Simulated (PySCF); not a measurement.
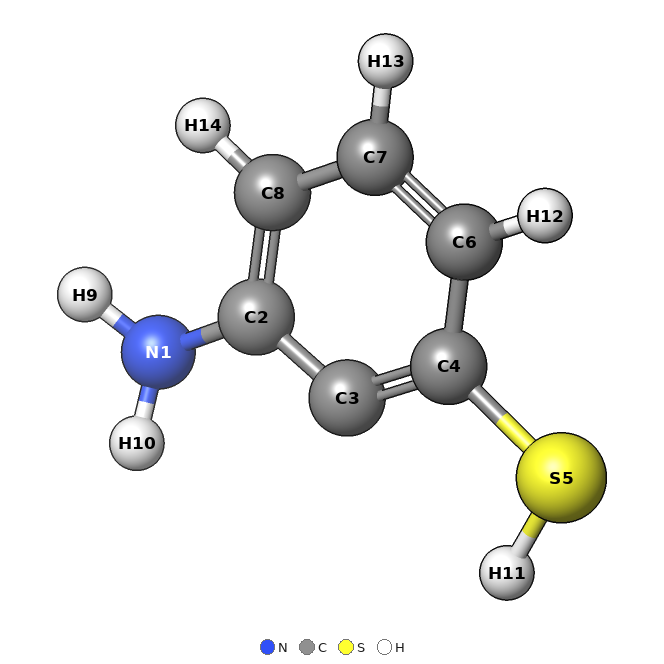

Charge 0, doublet. The computed structure is the end point of a GFN2-xTB optimisation. No frequency run is at hand to confirm it as a minimum. Method: UKS B3LYP, pcH-1 on C H N S, non-relativistic (PySCF 2.14.0).

Give the isotropic hyperfine couplings (Fermi-contact term alone) of N1, C2, C3, C4, S5, C6, C7, C8, H9, H10, H11, H12, H13, H14.

```tsv
atom	isotope	a_iso (MHz)
N1	14N	8.0
C2	13C	3.3
C3	13C	379.3
C4	13C	−1.6
S5	33S	1.7
C6	13C	32.2
C7	13C	−3.0
C8	13C	31.7
H9	1H	−1.5
H10	1H	−0.6
H11	1H	−2.8
H12	1H	17.8
H13	1H	4.2
H14	1H	25.1
```

Run time: the PySCF run behind this (14 atoms in its input) took 89 s of wall time on one thread of Arm Neoverse V1, with a peak memory of 1 GiB. The host was shared with other jobs, which can slow a run.
